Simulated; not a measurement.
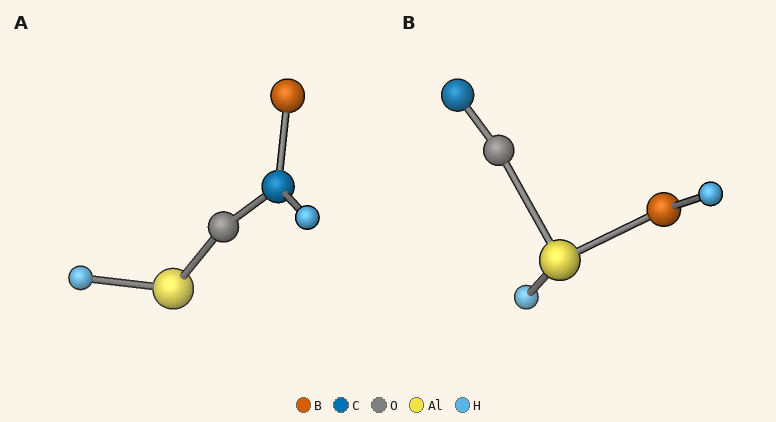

2 stationary structures of one formula. Geometries: PBE-D4/def2-SVP. Electronic energies: PBE-D4/def2-SVP, without zero-point energy. No frequency run is at hand to confirm each as a minimum.

Which is lowest in energy, and by how much?

Answer. B is lowest (C1); A lies 4.8 kcal/mol above it (C1).

Timing: of two timed runs behind this (inputs of 6 atoms), the shorter needed 27 s of wall time and the longer 28 s, on 2 threads of Arm Neoverse V2. The hosts were shared, and the program was a development build.
